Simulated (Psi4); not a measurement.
## Single-point calculation, with input and output: SiHBr

SiHBr, computed with TPSSh/def2-TZVP, RKS (Psi4 1.11).

The geometry comes from this level: PBE0-D4/def2-TZVP.

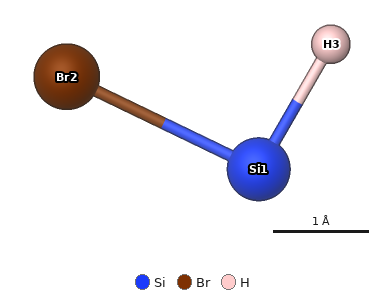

**Figure 1.** The input geometry (ball-and-stick view, seen on its broad side; atoms are numbered from 1 in the order of the input).

### Input (brhsi.in)
```
memory 1.6 GB

molecule molecule1 {
  0 1
  Si    -0.624700     0.521900    -0.296100
  Br     1.340900     0.401500     0.781400
  H     -0.727100    -0.988300    -0.498600
  symmetry c1
}

set basis def2-TZVP
set reference rks
set scf_type df
set guess sadno

e_tot = energy("tpssh")
```

Hardware: 1 thread of INTEL XEON PLATINUM @ 2.30GHz (Emerald Rapids), 24 GiB of memory available, shared host.

Launched with:
```bash
psi4 -i brhsi.in -o brhsi.out -n 1
```

### Output
```
Psi4 1.11 release

   => Loading Basis Set <=

    Name: DEF2-TZVP
    Role: ORBITAL
    Keyword: BASIS

         ---------------------------------------------------------
                                   SCF
                              RKS Reference
                        1 Threads,   1525 MiB Core
         ---------------------------------------------------------

  ==> Geometry <==

    Molecular point group: c1
    Full point group: Cs

    Geometry (in Angstrom), charge = 0, multiplicity = 1:

       Center              X                  Y                   Z               Mass
    ------------   -----------------  -----------------  -----------------  -----------------
         SI          -1.637665429502     0.102527195503     0.000000000000    27.976926534650
         BR           0.603871161667    -0.018301114301    -0.000000000000    78.918337600000
         H           -1.825379143224    -1.413045175478     0.000000000000     1.007825032230

  Running in c1 symmetry.

  Rotational constants: A =      7.49640  B =      0.15718  C =      0.15395 [cm^-1]
  Rotational constants: A = 224736.45740  B =   4712.01731  C =   4615.25002 [MHz]
  Nuclear repulsion =  126.973584171130398

  Charge       = 0
  Multiplicity = 1
  Electrons    = 50
  Nalpha       = 25
  Nbeta        = 25

  ==> Algorithm <==

  SCF Algorithm Type is DF.
  DIIS enabled.
  MOM disabled.
  Fractional occupation disabled.
  Guess Type is SADNO.
  Energy threshold   = 1.00e-06
  Density threshold  = 1.00e-06
  Integral threshold = 1.00e-12

  ==> Primary Basis <==

  Basis Set: DEF2-TZVP
    Blend: DEF2-TZVP
    Number of shells: 33
    Number of basis functions: 91
    Number of Cartesian functions: 103
    Spherical Harmonics?: true
    Max angular momentum: 3

  ==> DFT Potential <==

   => LibXC <=

    Version 7.1.2

   => Composite Functional: TPSSH <=

    TPSSh Hyb-GGA Exchange-Correlation Functional

    Deriv               =              1
    GGA                 =           TRUE
    Meta                =           TRUE

    Exchange Hybrid     =           TRUE
    MP2 Hybrid          =          FALSE

   => Exchange Functionals <=

    0.9000   Tao, Perdew, Staroverov & Scuseria

   => Exact (HF) Exchange <=

    0.1000               HF

   => Correlation Functionals <=

    1.0000   Tao, Perdew, Staroverov & Scuseria

   => LibXC Density Thresholds  <==

    XC_HYB_MGGA_XC_TPSSH:  1.00E-15

   => Molecular Quadrature <=

    Radial Scheme          =       TREUTLER
    Pruning Scheme         =           NONE
    Nuclear Scheme         =       TREUTLER

    Blocking Scheme        =         OCTREE
    BS radius alpha        =              1
    Pruning alpha          =              1
    Radial Points          =             75
    Spherical Points       =            302
    Total Points           =          64298
    Total Blocks           =            551
    Max Points             =            256
    Max Functions          =             90
    Weights Tolerance      =       1.00E-15

   => Loading Basis Set <=

    Name: (DEF2-TZVP AUX)
    Role: JKFIT
    Keyword: DF_BASIS_SCF

  ==> Integral Setup <==

  DFHelper Memory: AOs need 0.028 GiB; user supplied 0.777 GiB.
  SCF_SUBTYPE=INCORE selected. In-core MEM_DF algorithm will be used.
  Using in-core AOs.

  ==> MemDFJK: Density-Fitted J/K Matrices <==

    J tasked:                   Yes
    K tasked:                   Yes
    wK tasked:                   No
    Memory [MiB]:               795
    Algorithm:                 Core
    Schwarz Cutoff:           1E-12
    Mask sparsity (%):       1.4008
    Fitting Condition:        1E-10

   => Auxiliary Basis Set <=

  Basis Set: (DEF2-TZVP AUX)
    Blend: DEF2-UNIVERSAL-JKFIT
    Number of shells: 104
    Number of basis functions: 412
    Number of Cartesian functions: 546
    Spherical Harmonics?: true
    Max angular momentum: 5

  Cached 100.0% of DFT collocation blocks in 0.340 [GiB].

  Minimum eigenvalue in the overlap matrix is 5.8277378923E-03.
  Reciprocal condition number of the overlap matrix is 1.3380310584E-03.
    Using symmetric orthogonalization.

  ==> Pre-Iterations <==

   -------------------------------------------------------
    Irrep   Nso     Nmo     Nalpha   Nbeta   Ndocc  Nsocc
   -------------------------------------------------------
     A         91      91      25      25      25       0
   -------------------------------------------------------
    Total      91      91      25      25      25       0
   -------------------------------------------------------

  ==> Iterations <==

                           Total Energy        Delta E     RMS |[F,P]|

   @DF-RKS iter   1: -2863.74939621186286   -2.86375e+03   1.85525e-02 DIIS/ADIIS
   @DF-RKS iter   2: -2863.85807825465963   -1.08682e-01   8.44517e-03 DIIS/ADIIS
   @DF-RKS iter   3: -2864.00604815736233   -1.47970e-01   5.33906e-03 DIIS/ADIIS
   @DF-RKS iter   4: -2864.16254519478525   -1.56497e-01   1.94680e-03 DIIS/ADIIS
   @DF-RKS iter   5: -2864.17316776465441   -1.06226e-02   3.68538e-04 DIIS/ADIIS
   @DF-RKS iter   6: -2864.17359619414310   -4.28429e-04   1.03871e-04 DIIS/ADIIS
   @DF-RKS iter   7: -2864.17364807756894   -5.18834e-05   1.30175e-05 DIIS
   @DF-RKS iter   8: -2864.17364912111680   -1.04355e-06   3.52635e-06 DIIS
   @DF-RKS iter   9: -2864.17364919448937   -7.33726e-08   9.50684e-07 DIIS
  Energy and wave function converged.

  ==> Post-Iterations <==

   Electrons on quadrature grid:
      Ntotal   =   50.0000012946 ; deviation = 1.295e-06

    Orbital Energies [Eh]
    ---------------------

    Doubly Occupied:

       1A   -482.560432     2A    -66.036859     3A    -62.275346
       4A    -56.060349     5A    -56.059479     6A    -56.058145
       7A     -8.622431     8A     -6.439840     9A     -6.436961
      10A     -6.432934    11A     -5.261520    12A     -3.613314
      13A     -3.608309    14A     -3.602623    15A     -2.564772
      16A     -2.564243    17A     -2.561194    18A     -2.558871
      19A     -2.558339    20A     -0.760497    21A     -0.488302
      22A     -0.352266    23A     -0.313286    24A     -0.305690
      25A     -0.237350

    Virtual:

      26A     -0.128626    27A     -0.025347    28A      0.035056
      29A      0.125241    30A      0.147529    31A      0.153763
      32A      0.166079    33A      0.170586    34A      0.179198
      35A      0.201581    36A      0.203495    37A      0.264114
      38A      0.264312    39A      0.292076    40A      0.310974
      41A      0.321565    42A      0.384882    43A      0.448808
      44A      0.468247    45A      0.472903    46A      0.535252
      47A      0.900274    48A      0.906385    49A      0.917488
      50A      0.921930    51A      0.930327    52A      0.936879
      53A      0.951477    54A      0.981332    55A      0.986035
      56A      1.091324    57A      1.106870    58A      1.125548
      59A      1.157603    60A      1.216467    61A      1.300755
      62A      1.331022    63A      1.331424    64A      1.350963
      65A      1.386107    66A      1.415713    67A      1.510314
      68A      1.512136    69A      1.549095    70A      1.573413
      71A      1.574917    72A      1.591719    73A      1.598272
      74A      1.784377    75A      1.819877    76A      1.881960
      77A      1.906282    78A      2.045758    79A      2.096908
      80A      2.315843    81A      2.768280    82A      3.992766
      83A      3.995277    84A      4.045962    85A      4.059207
      86A      4.151221    87A      5.961695    88A      6.062999
      89A      6.120864    90A      7.367120    91A      9.811820

    Final Occupation by Irrep:
              A
    DOCC [    25 ]
    NA   [    25 ]
    NB   [    25 ]

  @DF-RKS Final Energy: -2864.17364919448937

   => Energetics <=

    Nuclear Repulsion Energy =            126.9735841711303976
    One-Electron Energy =               -4236.8561446593239452
    Two-Electron Energy =                1347.1728252959062502
    DFT Exchange-Correlation Energy =    -101.4639140022021309
    Empirical Dispersion Energy =           0.0000000000000000
    VV10 Nonlocal Energy =                  0.0000000000000000
    Total Energy =                      -2864.1736491944889167

Computation Completed

Properties will be evaluated at   0.000000,   0.000000,   0.000000 [a0]

Properties computed using the SCF density matrix

 Multipole Moments:

 ------------------------------------------------------------------------------------
     Multipole            Electronic (a.u.)      Nuclear  (a.u.)        Total (a.u.)
 ------------------------------------------------------------------------------------

 L = 1.  Multiply by 2.5417464519 to convert [e a0] to [Debye]
 Dipole X            :          6.4746773           -6.8355258           -0.3608485
 Dipole Y            :          1.0843357           -1.1682352           -0.0838995
 Dipole Z            :          0.0000000            0.0000000            0.0000000
 Magnitude           :                                                    0.3704737

 ------------------------------------------------------------------------------------

	total time  =          3 seconds =       0.05 minutes

    Psi4 run time: 0:00:03.40
```

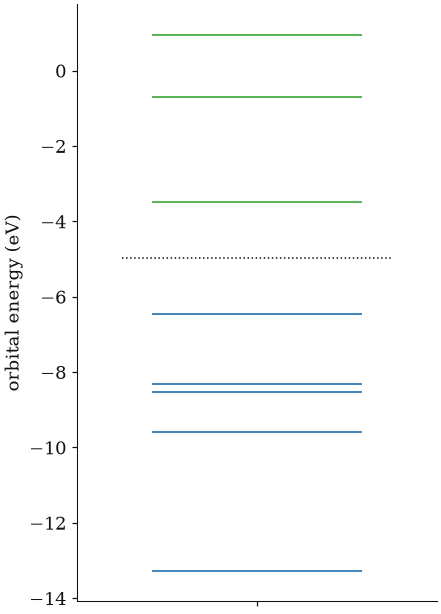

**Figure 2.** Orbital energies near the frontier; the dotted line parts filled from empty levels, and levels within 0.02 eV of each other stand side by side. Highest filled −6.46 eV, lowest empty −3.50 eV, 2.96 eV apart.

### Key numbers

- outcome: converged
- total energy: −2864.173649 hartree
- basis functions: 91
- HOMO: −6.46 eV
- LUMO: −3.50 eV
- dipole moment: 0.94 D
- wall time: 4.2 s
- peak memory: 0.61 GiB
